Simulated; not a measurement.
**NaTaS3 (model cell, started as cubic perovskite with Ta in the octahedra): following an unstable mode**

Which phase does NaTaS3 (model cell, started as cubic perovskite with Ta in the octahedra) fall into along its unstable mode, and how much energy does it gain?

Calculated with an electronic-structure code; DFT PBE, scalar-relativistic, plane waves, PAW; PAW set soft_1.

The structure was built from a prototype and need not be the compound's stable phase.

## (1) The starting structure

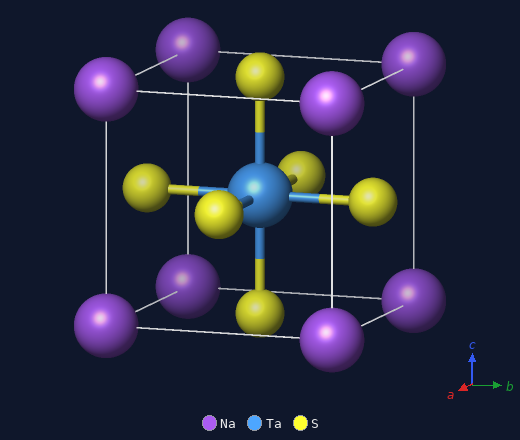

The cell as given, slightly off an axis (sodium purple, tantalum blue, sulfur yellow). Some periodic images of atoms are drawn too.

## (2) The dispersion

The cell comes from relaxations at this level that are not shown. Stability and thermal properties need the whole zone. Linear response on a 2×2×2 q mesh gives force constants as far as a supercell of that size would.

The input, input.yaml:

```yaml
crystal:
  lattice:
    - [4.8341712185, 0.0, 0.0]
    - [0.0, 4.8341712185, 0.0]
    - [0.0, 0.0, 4.8341712185]
  atoms:
    - { symbol: Na, position: [0.0, 0.0, 0.0] }
    - { symbol: Ta, position: [0.5, 0.5, 0.5] }
    - { symbol: S, position: [0.5, 0.5, 0.0] }
    - { symbol: S, position: [0.5, 0.0, 0.5] }
    - { symbol: S, position: [0.0, 0.5, 0.5] }
kpoints:
  mp_grid: { grid: [8, 8, 8] }
hamiltonian:
  xc: pbe
  pseudopotentials: { kind: paw, paw: { folder: soft_1 } }
scf:
  occupations: { method: methfessel_paxton, width: 0.2 }
output:
  eigenvalues: true
phonons:
  method: dfpt
  qmesh: [2, 2, 2]
  temperatures: { t_max: 1000, t_step: 50 }
  qpath:
    path:
      - [[0.0, 0.0, 0.0], [0.0, 0.5, 0.0], [0.5, 0.5, 0.0], [0.0, 0.0, 0.0], [0.5, 0.5, 0.5], [0.0, 0.5, 0.0]]
      - [[0.5, 0.5, 0.5], [0.5, 0.5, 0.0]]
    npoints: 10
```

On the command line:

```bash
dft run input.yaml --threads 4 --pin off --max-ram 16384MiB --backend cpu --events-out ev --progress --plain --runs-dir out
```

Numbers of over 12 decimals in the logs are rounded to 6 here.

The log of the run:

```text
Engine: dft, aarch64-unknown-linux-gnu
Pseudopotentials: kind: paw
Pseudopotential: Na, paw, valence charge 9, recommended cutoff 420 eV (normal), soft_1/Na.paw
Pseudopotential: Ta, paw, valence charge 13, recommended cutoff 420 eV (normal), soft_1/Ta.paw
Pseudopotential: S, paw, valence charge 6, recommended cutoff 420 eV (normal), soft_1/S.paw
Functional definition: PBE
  parameter kappa = 0.804
  parameter beta = 0.066725
  exchange = pbe_x(kappa = kappa, mu = beta*pi^2/3)
  correlation = pbe_c(beta = beta)
Crystal: 5 atoms, lattice volume = 112.971 Å³
Basis set: ecut = 420 eV, 2205 PW (Γ), exchange–correlation on 72×72×72 points (8 copies of the dense FFT grid, shifted against one another)
Bands: 25, of which v1, the nominal top of the filled ones, is band 20 counted from 1 (19 counted from 0)
Symmetry: 48 space group operations
k-points: 35 of 512
Non-local potential: Na, projectors of the file, l = 0: 3, l = 1: 2, l = 2: 1
Non-local potential: Ta, projectors of the file, l = 0: 3, l = 1: 2, l = 2: 2, l = 3: 1
Non-local potential: S, projectors of the file, l = 0: 2, l = 1: 2, l = 2: 1
PAW form: soft (Blöchl's): semilocal exchange-correlation on the pseudo side does not see the compensation charge
PAW one-centre angular grid: Na, 110 points (default); XC on 64 Gauss nodes
PAW one-centre angular grid: Ta, 590 points (default); XC on 64 Gauss nodes
PAW one-centre angular grid: S, 110 points (default); XC on 64 Gauss nodes
Initial density: superposition of atomic densities (chi_scale 0.1, normalization cell, long waves kept (reshape's long-wave potential 0.00 eV rms))
Initial wavefunctions: pseudopotential atomic-orbital guess
Functional: x = pbe(κ = 0.804, μ = 0.219515), c = pbe(β = 0.066725)
SCF iter   1: F=—  HF=-14130.505119 eV  |F-HF|=—  |Δ(HF+E_count)|=         —  Δρ=3.73e-2  dr2=1.08e0  ethr=3.10e-3  ⟨swp⟩=6.2  Hψ=4262  notcnv=0
preconditioner: auto → Kerker (q_TF=auto, 2.295 Å⁻¹)  [metal: Δε(μ)=0.115 eV  Ē_g=7.823 eV  σ=0.200 eV  W_gap=0.46  n_scr=26 (ndim 8)  ℏωp=17.1 eV  f_vac=0.000  D(μ)=1.11/eV (n_scr^D=6)]
SCF iter   2: F=—  HF=-14130.195179 eV  |F-HF|=—  |Δ(HF+E_count)|=   3.10e-1  S|Δr|=    0.00e0  Δρ=1.90e-2  dr2=3.47e-1  ethr=2.71e-3  ⟨swp⟩=2.0  Hψ=1536  notcnv=0  defer=11
SCF iter   3: F=—  HF=-14130.122754 eV  |F-HF|=—  |Δ(HF+E_count)|=   7.24e-2  S|Δr|=    0.00e0  Δρ=4.85e-3  dr2=3.42e-2  ethr=8.67e-4  ⟨swp⟩=2.0  Hψ=1202  notcnv=0  defer=11
SCF iter   4: F=—  HF=-14130.127706 eV  |F-HF|=—  |Δ(HF+E_count)|=   4.95e-3  S|Δr|=    0.00e0  Δρ=1.45e-3  dr2=2.61e-3  ethr=8.56e-5  ⟨swp⟩=2.1  Hψ=1323  notcnv=0  defer=11
SCF iter   5: F=—  HF=-14130.130388 eV  |F-HF|=—  |Δ(HF+E_count)|=   2.68e-3  S|Δr|=    0.00e0  Δρ=3.57e-4  dr2=4.96e-4  ethr=6.53e-6  ⟨swp⟩=2.1  Hψ=1162  notcnv=0  defer=11
SCF iter   6: F=—  HF=-14130.130582 eV  |F-HF|=—  |Δ(HF+E_count)|=   1.94e-4  S|Δr|=    0.00e0  Δρ=1.38e-4  dr2=5.36e-5  ethr=1.24e-6  ⟨swp⟩=2.1  Hψ=1180  notcnv=0  defer=11
SCF iter   7: F=—  HF=-14130.130588 eV  |F-HF|=—  |Δ(HF+E_count)|=   6.01e-6  S|Δr|=    0.00e0  Δρ=6.02e-5  dr2=1.11e-5  ethr=1.34e-7  ⟨swp⟩=2.6  Hψ=1419  notcnv=0  defer=11
SCF iter   8: F=—  HF=-14130.130585 eV  |F-HF|=—  |Δ(HF+E_count)|=   3.25e-6  S|Δr|=    0.00e0  Δρ=1.43e-5  dr2=4.93e-7  ethr=2.77e-8  ⟨swp⟩=2.1  Hψ=1175  notcnv=0  defer=11
SCF iter   9: F=—  HF=-14130.130584 eV  |F-HF|=—  |Δ(HF+E_count)|=   4.51e-7  S|Δr|=    0.00e0  Δρ=4.53e-6  dr2=3.68e-8  ethr=1.23e-9  ⟨swp⟩=2.3  Hψ=1363  notcnv=0  defer=18
SCF iter  10: F=—  HF=-14130.130585 eV  |F-HF|=—  |Δ(HF+E_count)|=   6.46e-8  S|Δr|=    0.00e0  Δρ=1.05e-6  dr2=1.52e-9  ethr=9.21e-11  ⟨swp⟩=2.1  Hψ=1286  notcnv=0  defer=18
SCF iter  11: F=—  HF=-14130.130585 eV  |F-HF|=—  |Δ(HF+E_count)|=   2.80e-9  S|Δr|=    0.00e0  Δρ=1.45e-7  dr2=2.15e-11  ethr=3.80e-12  ⟨swp⟩=2.0  Hψ=1256  notcnv=0  defer=18
SCF iter  12: F=-14130.130585 eV  HF=-14130.130585 eV  |F-HF|=9.09e-12  |Δ(HF+E_count)|=  4.55e-11  S|Δr|=    0.00e0  Δρ=3.93e-8  dr2=1.36e-12  ethr=1.00e-12  ⟨swp⟩=10.8  Hψ=4685  notcnv=0
the search or the solves at the SCF's close seem to have found levels that the self-consistency loop had missed (the run counts 1). By its estimate they hold under 1e-12 electrons; where the run keeps them, the occupations were computed again with them
SCF 1 converged in 12 iterations: F = -14130.130585 eV  dr2 = 1.36e-12
  greatest PAW one-centre occupation: 0.999 electrons in one spin orbital (limit 2), on the Na atom at site 0 (counted from 0), in its partial waves of l = 0
Initial density: read from a saved state, or passed on in memory by an earlier SCF of this step, an earlier step, the calling program or the single point that the run made first
iter 1 solved again at ethr=1.78e-6 eV; its pass at ethr=3.10e-3 eV (dr2=7.12e-4 eV) is discarded
SCF iter   1: F=—  HF=-14130.130586 eV  |F-HF|=—  |Δ(HF+E_count)|=         —  Δρ=1.39e-6  dr2=1.59e-9  ethr=1.78e-6  ⟨swp⟩=3.1  Hψ=6642  notcnv=0
eigensolver tolerance schedule: the retry pair's looser diagonalisation over-reported the residual by 449049.79 of it (diagonalisation noise at an unbounded share of the residual, at the tolerance the schedule requests for it); recorded, not acted on — ethr = c·dr2/N_el stays at c = 1.0e-1
preconditioner: auto → LDOS  [metal: Δε(μ)=0.118 eV  Ē_g=7.767 eV  σ=0.200 eV  W_gap=0.47  n_scr=26 (ndim 8)  ℏωp=17.1 eV  f_vac=0.030  D(μ)=1.23/eV (n_scr^D=6)  β→1.0]
SCF iter   2: F=—  HF=-14130.130585 eV  |F-HF|=—  |Δ(HF+E_count)|=   1.80e-6  S|Δr|=    0.00e0  Δρ=1.80e-6  dr2=4.62e-9  ethr=3.97e-12  ⟨swp⟩=5.1  Hψ=2895  notcnv=0
SCF iter   3: F=—  HF=-14130.130585 eV  |F-HF|=—  |Δ(HF+E_count)|=   1.06e-9  S|Δr|=    0.00e0  Δρ=9.10e-7  dr2=8.35e-10  ethr=3.97e-12  ⟨swp⟩=2.0  Hψ=1531  notcnv=0
SCF iter   4: F=—  HF=-14130.130585 eV  |F-HF|=—  |Δ(HF+E_count)|=  7.82e-11  S|Δr|=    0.00e0  Δρ=6.07e-7  dr2=3.11e-10  ethr=2.09e-12  ⟨swp⟩=1.9  Hψ=916  notcnv=0
SCF iter   5: F=—  HF=-14130.130585 eV  |F-HF|=—  |Δ(HF+E_count)|=  3.46e-11  S|Δr|=    0.00e0  Δρ=3.99e-7  dr2=1.30e-10  ethr=1.00e-12  ⟨swp⟩=1.0  Hψ=875  notcnv=0
SCF iter   6: F=—  HF=-14130.130585 eV  |F-HF|=—  |Δ(HF+E_count)|=  9.09e-12  S|Δr|=    0.00e0  Δρ=2.53e-7  dr2=5.27e-11  ethr=1.00e-12  ⟨swp⟩=1.0  Hψ=875  notcnv=0
SCF iter   7: F=-14130.130585 eV  HF=-14130.130585 eV  |F-HF|=5.46e-12  |Δ(HF+E_count)|=  7.28e-12  S|Δr|=    0.00e0  Δρ=9.97e-8  dr2=8.11e-12  ethr=1.00e-12  ⟨swp⟩=2.1  Hψ=2149  notcnv=0
SCF 2 converged in 7 iterations: F = -14130.130585 eV  dr2 = 8.11e-12
phonons: the bands overlap, so this run is a metal and interpolates without the dipole-dipole term. If the crystal is really an insulator or semiconductor, its LO-TO splitting is missing
NSCF: frozen V_eff on 35 k-points
WARN: eigensolver did not converge in 13 slots of this pass, the one above among them; of largest residual over every band (k=11): 1 band(s) unlocked (lowest unlocked band 24, counted from 0; max residual 1.28e-3 eV among the unlocked bands, 1.28e-3 eV over every band); of lowest unlocked band (k=0): band 24
NSCF: frozen V_eff on 125 k-points
DFPT response loops at q = (0, 0, 0) (fractional): preconditioner auto → Kerker (q_TF=auto, 2.295 Å⁻¹) (partly filled bands, converged f_vac=0.030); β = 1.00, the filter's whole step (`scf.mixing.beta` (0.50) is not read by the response loops under this deck's `scf.mixing.preconditioner`; to damp them name `kerker` or `kerker_dos`, under which they read `scf.mixing.beta`, and type it under 1.00, their step now; both keys bind the ground state too); Broyden in place of MSR1
NSCF: frozen V_eff on 250 k-points
DFPT response loops at q = (0, 0, -0.5) (fractional): mixed as the last ones told, above
NSCF: frozen V_eff on 250 k-points
DFPT response loops at q = (0, -0.5, -0.5) (fractional): mixed as the last ones told, above
NSCF: frozen V_eff on 250 k-points
DFPT response loops at q = (-0.5, -0.5, -0.5) (fractional): mixed as the last ones told, above
SCF converged after 12 iterations
Stability not checked: this state was not tested for a lower state beside it, because cold or Methfessel-Paxton smearing, or corrected tetrahedra, fill the levels in a way that the test cannot read (fill_not_monotonic; see scf.lower_state_search)
Free energy (F): -14130.130585 eV
Harris-Foulkes:  -14130.130585 eV  (|F-HF|=9.09e-12)
Internal energy: -14130.136879 eV  (E = F + TS)
E sigma→0 (E₀):  -14130.132158 eV
Entropy (-TS):   0.006294 eV (1.259 meV/atom)
Fermi energy:    6.270319 eV
Step filling:    the computed levels leave a gap of 0.1177 eV = 0.6 smearing widths at the electron count; against every level under it full and every level over it empty, smearing changes F+E_penalty+E_count by +4.331 meV and its σ→0 estimate by +2.758 meV
--- Per-component energies (eV) ---
  E_band       = -476.856021
  E_kinetic    = 819.975954
  E_local      = -2982.133698  (includes V_loc(G=0)·N_el)
  E_nonlocal   = 370.341429
  E_hartree    = 1036.664397
  E_xc         = -624.027525
  E_vxc        = -527.962945  (∫ρ·V_xc dr)
  E_paw        = -10423.290732  (= ΣΔE_a)
  E_vpaw       = -230.405653  (= ΣTr[D̂ρ^β])
  E_aug_tail   = 0.000102  (compensation charges beyond the density's cutoff)
  E_ewald      = -2327.666806
  E_smearing   = 0.006294  (= −TS)
  E_closure    = 0.000000  (closes the sum)
  Σ components = -14130.130585   (vs F -14130.130585, Δ=0.00e0)
--- Band table (eV; the first three rows and the last of 35) ---
  k-point 0: bands = [... 16 lower, 5.0101, 5.5563, 5.5563, 5.5563, 5.6902, 5.6902, 5.6902, 8.1632, ... 1 higher]
  k-point 1: bands = [... 16 lower, 4.9384, 5.0039, 5.3839, 5.3839, 5.6982, 6.4487, 6.4487, 8.1700, ... 1 higher]
  k-point 2: bands = [... 16 lower, 4.2261, 4.7758, 5.3758, 5.3758, 5.7177, 7.4008, 7.4008, 8.1841, ... 1 higher]
  k-point 34: bands = [... 16 lower, 1.6717, 6.3422, 6.3422, 6.3422, 9.0123, 9.0429, 9.0429, 9.0429, ... 1 higher]
--- Phonons (Γ-DFPT): 4 representative perturbations + reference (Σ response iterations 12) ---
  ASR residual: 2.310e-5 → 0.000e0 eV/Å²; symmetrization residual: 6.220e-6 eV/Å²
  ASR residual per site (eV/Å²): 1.68e-5 1.39e-5 2.31e-5 2.31e-5 2.31e-5
  Γ frequencies (cm⁻¹): -41.34 -41.34 -41.34 -31.79 -31.79 -31.79 0.00 0.00 0.00 91.24 91.24 91.24 330.66 330.66 330.66
--- Phonons (arbitrary-q DFPT): 4 irreducible q on the 2×2×2 mesh ---
  q = [0.0000, 0.0000, 0.0000] (star 1, of the zone-centre solve; hermiticity 1.22e-6, symmetrization 3.36e-13): -41.34 -41.34 -41.34 -31.79 -31.79 -31.79 0.00 0.00 0.00 91.24 91.24 91.24 330.66 330.66 330.66
  q = [0.0000, 0.0000, -0.5000] (star 3, 9 solved perturbations in 975 linear systems a pass and spin channel, the states on 125 of 512 k-point pairs; hermiticity 5.06e-7, symmetrization 5.37e-13): -33.47 -33.47 -29.49 -29.49 42.72 65.09 65.09 117.27 123.83 141.25 141.25 193.97 324.90 324.90 432.52
  q = [0.0000, -0.5000, -0.5000] (star 3, 9 solved perturbations in 975 linear systems a pass and spin channel, the states on 125 of 512 k-point pairs; hermiticity 5.93e-7, symmetrization 5.70e-14): -108.35 -36.93 -25.89 -22.18 -22.18 123.50 123.50 139.10 139.10 175.87 182.63 182.63 208.09 318.98 467.47
  q = [-0.5000, -0.5000, -0.5000] (star 1, 4 solved perturbations in 350 linear systems a pass and spin channel, the states on 125 of 512 k-point pairs; hermiticity 6.42e-7, symmetrization 1.63e-13): -142.96 -142.96 -108.60 -108.60 -108.60 -19.21 -19.21 -19.21 166.54 166.54 166.54 205.01 205.01 205.01 493.02
  sum rule: each row above includes the acoustic sum rule's correction from the zone centre's row sums; it moved no ω² by more than (0.45 cm⁻¹)²
  mesh force constants: q→R imaginary residual 2.89e-18; ASR residual 2.310e-5 → 0.000e0 eV/Å²; symmetrization residual 1.243e-14 eV/Å²
  interpolated dispersion: 62 rows × 15 modes
  density of states and harmonic sums: on the 14×14×14 q-mesh, interpolated from the force constants of a 2×2×2 supercell (no non-analytic term)
  largest difference from the sums on the solved wave vectors: F 3.50e-1 eV, S 4.69e-4 and C_V 1.21e-4 eV/K
  zero-point energy: 0.118427 eV/cell   skipped modes (ω ≤ 0): 528, of them read as no rigid motion or as one in doubt: 525 (4.121e0 modes/cell left out, lowest -142.96 cm⁻¹)   left out of the sums: 2.75e-1 of the cell's modes: C_V's classical limit lies that fraction below 3 k_B per atom; for a crystal, a wire or a layer, F and S can be off by more, and a phonons.interpolated_qmesh denser along its periods is the remedy for the sampling
```

It took 3.6 min on 4 threads of Arm Neoverse V1, shared host; peak memory 1.1 GiB; 14 min of CPU time.

Numbers from this step:

* volume per atom: 22.59 Å³
* gap on the k-mesh: 0 eV
* sum-rule residual before enforcement: 2.31e-5 eV/Å²
* lowest frequency on the path: -143.0 cm⁻¹
* point group: m-3m
* highest frequency on the path or at a solved wavevector: 493.0 cm⁻¹
* highest optical mode at the zone centre (no LO-TO term): 330.7 cm⁻¹
* lowest optical zone-centre mode: -41.34 cm⁻¹
* lowest mode on the q mesh (acoustic modes at Γ apart): -143.0 cm⁻¹

Frequencies (cm⁻¹) solved at each irreducible wavevector; negative means imaginary. Frequencies by wavevector, by row:

| q in reciprocal lattice units | star | mode 1 | mode 2 | mode 3 | mode 4 | mode 13 | mode 14 | mode 15 |
| --- | --- | --- | --- | --- | --- | --- | --- | --- |
| 0 0 0 | 1 | -41.3 | -41.3 | -41.3 | -31.8 | 330.7 | 330.7 | 330.7 |
| 0 0 -0.5 | 3 | -33.5 | -33.5 | -29.5 | -29.5 | 324.9 | 324.9 | 432.5 |
| 0 -0.5 -0.5 | 3 | -108.3 | -36.9 | -25.9 | -22.2 | 208.1 | 319 | 467.5 |
| -0.5 -0.5 -0.5 | 1 | -143 | -143 | -108.6 | -108.6 | 205 | 205 | 493 |

Interpolated from a 2×2×2 q mesh. The phonon branches at the labelled points (cm⁻¹):

```csv
point,branch 1,branch 2,branch 3,branch 4,branch 12,branch 13,branch 14,branch 15
Γ,-41,-41,-41,-32,91,331,331,331
X,-34,-34,-30,-30,194,325,325,432
M,-108,-37,-26,-22,183,208,319,468
Γ,-41,-41,-41,-32,91,331,331,331
R,-143,-143,-109,-109,205,205,205,493
X,-34,-34,-30,-30,194,325,325,432
jump to R,-143,-143,-109,-109,205,205,205,493
M,-108,-37,-26,-22,183,208,319,468
```

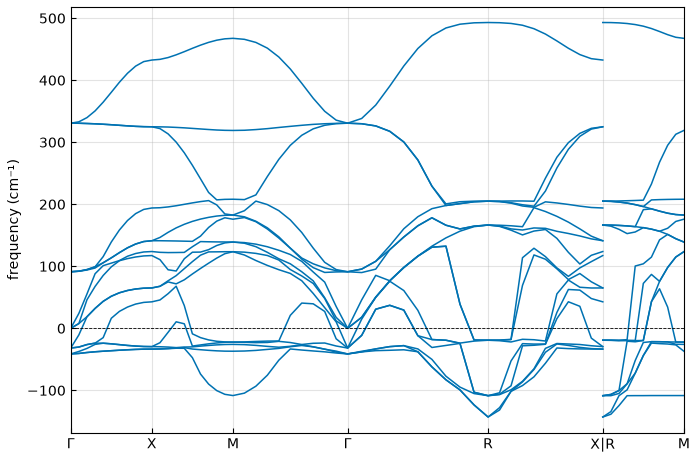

Phonon branches along the path.

Symmetry leaves 4 wavevectors to solve. The lowest mode among them, the acoustic zeros apart, lies at q = (-0.5, -0.5, -0.5) and is imaginary, 143.0i cm⁻¹, so the energy falls along it.

## (3) The mode frozen in, largest atomic shift 0 Å

The mode followed lies at q = (-0.5, -0.5, -0.5) with frequency 143.0i cm⁻¹ and is 2-fold degenerate, the softest among the wavevectors solved. At small amplitude the distorted cell has space group no. 140 by a symmetry search on the positions. The undistorted cell that holds it gives the zero of energy on the same k mesh.

System of this step: NaTaS3 (model cell, started as cubic perovskite with Ta in the octahedra). It takes space group Pm-3m (No. 221, cubic). Conventional cell: a = 4.834 Å, b = 4.834 Å, c = 4.834 Å, α = 90.00°, β = 90.00°, γ = 90.00°. Nearest to Na lie 12 S at 3.42 Å. Nearest to Ta lie 6 S at 2.42 Å. S has 2 Ta at 2.42 Å and 4 Na at 3.42 Å nearest. Farther neighbours and most contacts between anions are not listed.

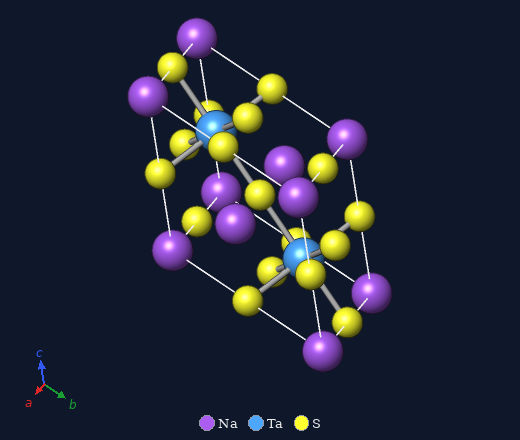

The cell of this step (sodium purple, tantalum blue, sulfur yellow). Some periodic images of atoms are drawn too.

input.yaml, the sections that differ from step 2:

```yaml
crystal:
  lattice:
    - [4.8341712185, 4.8341712185, 0.0]
    - [4.8341712185, 0.0, 4.8341712185]
    - [4.8341712185, 0.0, -4.8341712185]
  atoms:
    - { symbol: Na, position: [0.0, 0.0, 0.0] }
    - { symbol: Na, position: [0.0, 0.5, 0.5] }
    - { symbol: Ta, position: [0.5, 0.25, 0.75] }
    - { symbol: Ta, position: [0.5, 0.75, 0.25] }
    - { symbol: S, position: [0.5, 0.0, 0.0] }
    - { symbol: S, position: [0.5, 0.5, 0.5] }
    - { symbol: S, position: [0.0, 0.5, 0.0] }
    - { symbol: S, position: [0.0, 0.0, 0.5] }
    - { symbol: S, position: [0.5, 0.0, 0.5] }
    - { symbol: S, position: [0.5, 0.5, 0.0] }
output:
  forces: true
  stress: true
  eigenvalues: true
# kpoints, hamiltonian, scf: as in step 2
# phonons: removed
```

The log of the run:

```text
[...]
Crystal: 10 atoms, lattice volume = 225.942 Å³
Basis set: ecut = 420 eV, 4477 PW (Γ), exchange–correlation on 96×96×96 points (8 copies of the dense FFT grid, shifted against one another)
Bands: 50, of which v1, the nominal top of the filled ones, is band 40 counted from 1 (39 counted from 0)
Symmetry: 96 space group operations
[...]
k-points: 29 of 512
[...]
k-point 0: bands = [... 36 lower, 5.5507, 5.7241, 5.7241, 5.7241, 6.3279, 6.3279, 6.3279, 8.1995, ... 6 higher]
  k-point 1: bands = [... 36 lower, 5.3628, 6.1478, 6.1543, 6.1543, 6.2148, 6.2148, 6.2623, 8.4692, ... 6 higher]
  k-point 2: bands = [... 36 lower, 5.1689, 5.9272, 5.9272, 6.0848, 6.5826, 6.7411, 6.7411, 8.4640, ... 6 higher]
  k-point 28: bands = [... 36 lower, 4.5295, 4.5295, 5.5577, 5.5577, 7.4488, 7.4488, 8.5815, 8.5815, ... 6 higher]
[key lines of the parts left out:]
SCF converged after 9 iterations
Free energy (F): -28260.253658 eV
Fermi energy:    6.213875 eV
P = ⅓ Tr σ = -0.0812 GPa (-0.812 kbar)
```

Run time: 5.1 s. Hardware: 4 threads; peak memory 0.71 GiB; 20 s of CPU time.

Numbers from this step:

```
pressure                         : -0.08120 GPa
gap on the k-mesh                : 0.01873 eV
energy from the undistorted cell : 0 meV/atom
```

The run ends at a pressure of -0.08 GPa.

## (4) The mode frozen in, largest atomic shift 0.04 Å

The atoms are moved along the unstable eigenvector, the largest shift by 0.04 Å, with the cell fixed.

input.yaml, the sections that differ from step 3:

```yaml
crystal:
  lattice:
    - [4.8341712185, 4.8341712185, 0.0]
    - [4.8341712185, 0.0, 4.8341712185]
    - [4.8341712185, 0.0, -4.8341712185]
  atoms:
    - { symbol: Na, position: [0.0, 0.0, 0.0] }
    - { symbol: Na, position: [0.0, 0.5, 0.5] }
    - { symbol: Ta, position: [0.5, 0.25, 0.75] }
    - { symbol: Ta, position: [0.5, 0.75, 0.25] }
    - { symbol: S, position: [0.5, 0.0, 0.0] }
    - { symbol: S, position: [0.5, 0.5, 0.5] }
    - { symbol: S, position: [0.0082744277, 0.4958627862, -0.0041372138] }
    - { symbol: S, position: [-0.0082744277, 0.0041372138, 0.5041372138] }
    - { symbol: S, position: [0.5, -0.0041372138, 0.4958627862] }
    - { symbol: S, position: [0.5, 0.5041372138, 0.0041372138] }
# kpoints, hamiltonian, scf, output: as in step 3
```

The log of the run:

```text
[...]
Crystal: 10 atoms, lattice volume = 225.942 Å³
Basis set: ecut = 420 eV, 4477 PW (Γ), exchange–correlation on 96×96×96 points (8 copies of the dense FFT grid, shifted against one another)
Bands: 50, of which v1, the nominal top of the filled ones, is band 40 counted from 1 (39 counted from 0)
Symmetry: 16 space group operations
[...]
k-points: 59 of 512
[...]
k-point 0: bands = [... 36 lower, 5.5542, 5.6551, 5.7096, 5.7096, 6.3501, 6.3501, 6.4006, 8.1942, ... 6 higher]
  k-point 1: bands = [... 36 lower, 5.3652, 6.0023, 6.0868, 6.0994, 6.2906, 6.3044, 6.3937, 8.4639, ... 6 higher]
  k-point 2: bands = [... 36 lower, 5.1714, 5.8953, 5.9210, 6.0685, 6.6095, 6.7551, 6.7779, 8.4697, ... 6 higher]
  k-point 58: bands = [... 36 lower, 4.5298, 4.5298, 5.5593, 5.5593, 7.4542, 7.4542, 8.5891, 8.5891, ... 6 higher]
[key lines of the parts left out:]
SCF converged after 8 iterations
Free energy (F): -28260.260197 eV
Fermi energy:    6.215171 eV
P = ⅓ Tr σ = 0.0474 GPa (0.474 kbar)
```

The job ended after 11 s (4 threads; peak memory 0.87 GiB).

Numbers from this step:

```
pressure                         : 0.04740 GPa
gap on the k-mesh                : 0.1254 eV
energy from the undistorted cell : -1.117 meV/atom
```

The energy, extrapolated to zero smearing, is -1.12 meV/atom against the undistorted cell.

The run ends at a pressure of 0.05 GPa, with forces up to 0.019 eV/Å.

[end of part 1 of 2]

[Logs are printed without paths, hosts, clocks, repeated set-up lines and the standing remarks that a program may print on its own settings, such as how far it seeks lower states.]

[Hosts, paths, dates, database ids (printed as entryN), source tags and the programs' standing remarks are cut or masked in the printed files.]
